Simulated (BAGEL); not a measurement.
# CHCuOS (Cu(CO)(SH)): HF/3-21G (density fitting with qzvpp-jkfit)

Aim: the vertical ionisation energy of CHCuOS (Cu(CO)(SH)) at HF/3-21G (density fitting with qzvpp-jkfit), from 2 runs. 

Program for the calculation: BAGEL 1.2.2.

7 further runs of the same task are left out: 6 that didn't finish, 1 set aside as unsound or not needed.

## (1) The structure to begin with

CHCuOS has 5 atoms, charge 0, and is taken as a singlet. SMILES: `[O+]#[C-]->[Cu][SH]`. Geometry: a GFN2-xTB relaxation, a rough one for these elements and not checked as a minimum. This is one conformer, not always the lowest.

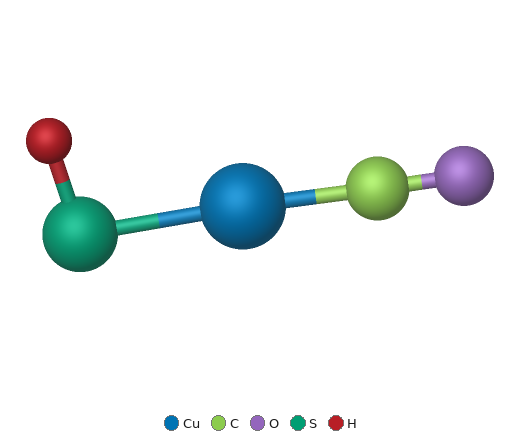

The structure, seen from a chosen angle (copper blue, carbon green, oxygen purple, sulfur teal, hydrogen red).

## (2) A single-point energy at HF/3-21G (density fitting with qzvpp-jkfit)

Input file input.json:

```json
{ "bagel": [

{
  "title": "molecule",
  "basis": "3-21g.json",
  "df_basis": "qzvpp-jkfit",
  "angstrom": "true",
  "geometry": [
    { "atom": "Cu", "xyz": [       0.210890,       0.085130,      -0.032780 ] },
    { "atom": "C", "xyz": [       0.239370,       0.107320,       1.738070 ] },
    { "atom": "O", "xyz": [       0.243080,       0.118270,       2.876830 ] },
    { "atom": "S", "xyz": [       0.257320,       0.092500,      -2.183040 ] },
    { "atom": "H", "xyz": [      -0.950660,      -0.403220,      -2.399090 ] }
  ]
},

{ "title": "hf" },

{ "title": "print", "file": "orbitals.molden", "orbitals": "true" }

]}
```

The basis set 3-21G is read from a file made from the Basis Set Exchange's data (not shown).

The run is started by

```
$ BAGEL_NUM_THREADS=1 BAGEL input.json > input.out
```

Standard output:

```text
* using 1 threads per process

  ===============================================================
  ===============================================================

  *** Geometry ***

  { "atom" : "Cu", "xyz" : [      0.398524,      0.160872,     -0.061945 ] },
  { "atom" : "C", "xyz" : [      0.452344,      0.202805,      3.284476 ] },
  { "atom" : "O", "xyz" : [      0.459355,      0.223498,      5.436421 ] },
  { "atom" : "S", "xyz" : [      0.486264,      0.174800,     -4.125348 ] },
  { "atom" : "H", "xyz" : [     -1.796487,     -0.761975,     -4.533623 ] },

  Number of auxiliary basis functions:      562

  Since a DF basis is specified, we compute 2- and 3-index integrals:
    o Being stored without compression. Storage requirement is 0.016 GB

  Number of basis functions:       60
  Number of electrons      :       60

    * METHOD: MOLECULE                             0.21

  *** RHF ***

  === Nuclear Repulsion ===
   270.6160910842

      * DIIS with orbital gradients will be used.

  === RHF iteration (3-21g.json) ===
      0      -2138.64078884          0.03737578           0.06
      1      -2137.06588963          0.10140459           0.06
      2      -2138.96921773          0.01302808           0.06
      3      -2139.00471245          0.00523751           0.06
      4      -2139.01113758          0.00127023           0.06
      5      -2139.01261493          0.00043650           0.06
      6      -2139.01295443          0.00028977           0.06
      7      -2139.01312508          0.00011038           0.06
      8      -2139.01314439          0.00005296           0.06
      9      -2139.01314824          0.00001482           0.06
     10      -2139.01314845          0.00001012           0.06
     11      -2139.01314851          0.00000290           0.06
     12      -2139.01314853          0.00000136           0.06
     13      -2139.01314853          0.00000093           0.06
     14      -2139.01314853          0.00000051           0.06
     15      -2139.01314853          0.00000025           0.06
     16      -2139.01314853          0.00000013           0.06
     17      -2139.01314853          0.00000006           0.06
     18      -2139.01314853          0.00000003           0.06
     19      -2139.01314853          0.00000002           0.06
     20      -2139.01314853          0.00000001           0.06
    * SCF iteration converged.

    * Permanent dipole moment:
           (    0.426251,     0.163275,    -2.168562) a.u.

    * METHOD: HF                                   1.40

    * METHOD: PRINT                                0.01

  ===============================================================
```

Run time: 1.8 s. Hardware: 1 thread of Arm Neoverse V2, shared host; peak memory 0.1 GiB.

## (3) The doublet cation, same level

Input file job.json:

```json
{ "bagel" : [

{
  "title" : "molecule",
  "basis" : "3-21g.json",
  "df_basis" : "qzvpp-jkfit",
  "angstrom" : true,
  "geometry" : [
    { "atom" : "Cu", "xyz" : [    0.210890,    0.085130,   -0.032780 ] },
    { "atom" : "C", "xyz" : [    0.239370,    0.107320,    1.738070 ] },
    { "atom" : "O", "xyz" : [    0.243080,    0.118270,    2.876830 ] },
    { "atom" : "S", "xyz" : [    0.257320,    0.092500,   -2.183040 ] },
    { "atom" : "H", "xyz" : [   -0.950660,   -0.403220,   -2.399090 ] }
  ]
},
{
  "title" : "uhf",
  "charge" : 1,
  "nopen" : 1
},
{
  "title" : "print",
  "file" : "orbitals.molden",
  "orbitals" : true
}

]}
```

The basis set 3-21G is read from a file made from the Basis Set Exchange's data (not shown).

The run is started by

```
$ BAGEL_NUM_THREADS=1 BAGEL job.json > job.out
```

Standard output:

```text
* using 1 threads per process

  ===============================================================
  ===============================================================

  *** Geometry ***

  { "atom" : "Cu", "xyz" : [      0.398524,      0.160872,     -0.061945 ] },
  { "atom" : "C", "xyz" : [      0.452344,      0.202805,      3.284476 ] },
  { "atom" : "O", "xyz" : [      0.459355,      0.223498,      5.436421 ] },
  { "atom" : "S", "xyz" : [      0.486264,      0.174800,     -4.125348 ] },
  { "atom" : "H", "xyz" : [     -1.796487,     -0.761975,     -4.533623 ] },

  Number of auxiliary basis functions:      562

  Since a DF basis is specified, we compute 2- and 3-index integrals:
    o Being stored without compression. Storage requirement is 0.016 GB

  Number of basis functions:       60
  Number of electrons      :       60

    * METHOD: MOLECULE                             0.21

  *** Open-shell HF ***

  === Nuclear Repulsion ===
   270.6160910842

      * DIIS with orbital gradients will be used.

  === UHF iteration (3-21g.json) ===
      0      -2138.37787976          0.07449854           0.12
      1      -2137.89439077          0.12614465           0.11
      2      -2137.97781100          0.12737387           0.11
      3      -2138.71253638          0.01444048           0.11
      4      -2138.72793257          0.00264342           0.12
      5      -2138.72949193          0.00176112           0.11
      6      -2138.73073073          0.00112439           0.11
      7      -2138.73197014          0.00076563           0.11
      8      -2138.73300266          0.00045532           0.11
      9      -2138.73299149          0.00048541           0.11
     10      -2138.73304081          0.00005178           0.11
     11      -2138.73304326          0.00004295           0.11
     12      -2138.73304419          0.00002984           0.11
     13      -2138.73304488          0.00000444           0.11
     14      -2138.73304531          0.00000232           0.11
     15      -2138.73304568          0.00000094           0.11
     16      -2138.73304595          0.00000066           0.11
     17      -2138.73304619          0.00000057           0.11
     18      -2138.73304636          0.00000050           0.12
     19      -2138.73304660          0.00000040           0.11
     20      -2138.73304686          0.00000023           0.11
     21      -2138.73304689          0.00000016           0.11
     22      -2138.73304688          0.00000015           0.11
     23      -2138.73304689          0.00000007           0.11
     24      -2138.73304689          0.00000003           0.11
     25      -2138.73304689          0.00000001           0.11
     26      -2138.73304689          0.00000001           0.11
    * SCF iteration converged.

    * S^2 (UHF) is 0.7550

    * Permanent dipole moment:
           (    0.552087,     0.230351,     0.535465) a.u.

    * METHOD: UHF                                  3.22

    * METHOD: PRINT                                0.01

  ===============================================================
```

Run time: 3.6 s. Hardware: 1 thread of Arm Neoverse V2, shared host; peak memory 0.1 GiB.

## (4) Summary of results

Level: HF/3-21G (density fitting with qzvpp-jkfit).

| quantity | value |
| --- | --- |
| singlet CHCuOS: total energy | -2139.01315 Eh |
| singlet CHCuOS: dipole moment | 5.63 D |
| singlet CHCuOS: HOMO energy | -8.90 eV |
| singlet CHCuOS: LUMO energy | 0.66 eV |
| singlet CHCuOS: HOMO–LUMO gap | 9.56 eV |
| doublet cation: total energy | -2138.73305 Eh |
| doublet cation: ⟨S²⟩ | 0.755 |
| vertical ionisation energy (to the doublet cation) | 7.622 eV |

Removing an electron at fixed nuclei costs 7.62 eV (735 kJ/mol). The negative HOMO energy of the first species, 8.90 eV, lies 1.28 eV above that difference.
